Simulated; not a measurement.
# The band structure of 2H-WSSe bilayer, 2H (AA')

2H-WSSe bilayer, 2H (AA'); a = 3.218 Å in the plane. These bands were taken from a PBE calculation by the program (a plane-wave cutoff of 420 eV and 18 × 18 × 1 k-points). Zero is the top of the valence band.

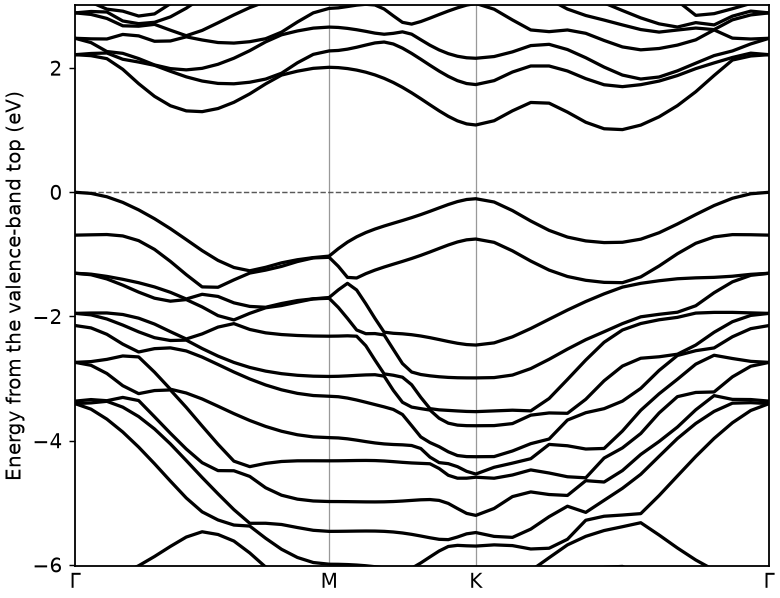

## Exercises

1. Where on the path does the valence band peak?
2. Where is the bottom of the conduction band?
3. Is the gap on this path direct, and how large is it?

## Answers

1. At Γ.
2. Between K and Γ (about 50 % of the way from K).
3. Indirect, 1.01 eV; the smallest vertical gap is 1.19 eV.

Gaps from PBE tend to fall short of measured ones, often by a third or more. Spin–orbit coupling is left out.

Measured cost: 79 s on 2 threads of Arm Neoverse N1, shared host (SCF, bands and DOS, PBE-D3(BJ), WSeS, 6 atoms, k-mesh 18×18×1, cutoff 420 eV).
